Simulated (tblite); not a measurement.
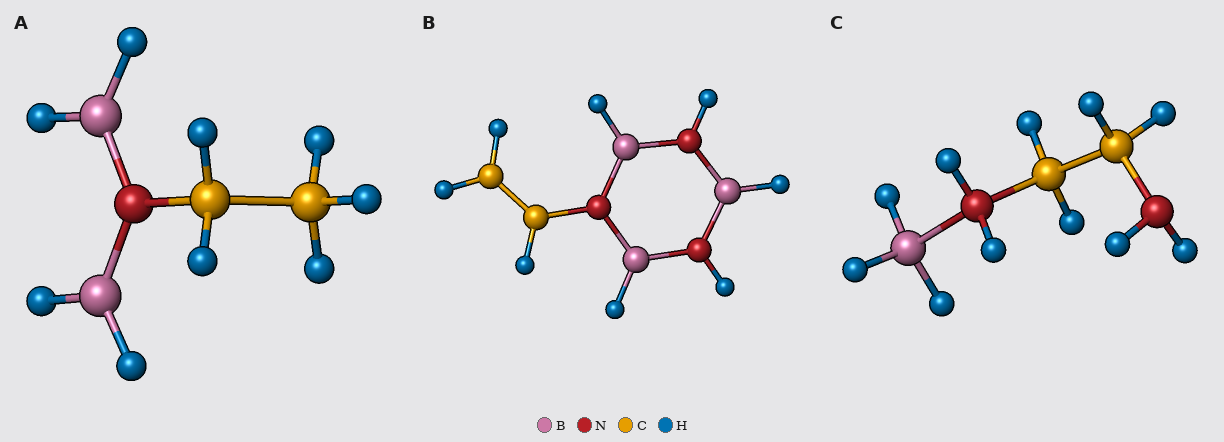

Figure made from data computed with tblite.

```xyz
14
charge 0, multiplicity 1
B    -1.4492   -1.0908   -0.1662
N    -0.7047    0.0506    0.2016
B    -1.1969    1.3678    0.0814
C     0.6672   -0.1385    0.6747
C     1.6509   -0.1164   -0.4924
H    -2.5324   -0.9608   -0.5819
H    -0.9748   -2.1566   -0.0434
H    -0.5199    2.2718    0.3988
H    -2.2771    1.5419   -0.3262
H     0.9227    0.6578    1.3783
H     0.7421   -1.0968    1.1950
H     1.4121   -0.9086   -1.1988
H     2.6665   -0.2599   -0.1319
H     1.5928    0.8380   -1.0113
```

> Which picture belongs to the input above?

A. The file holds C2H9B2N, `BN(B)CC`.

Time and hardware: 3 timed runs behind this (inputs of 14 to 16 atoms) needed 0.27 to 0.35 s of wall time each, on one thread of Arm Neoverse V1 or Arm Neoverse V2. The hosts were shared with other jobs, which can slow a run.
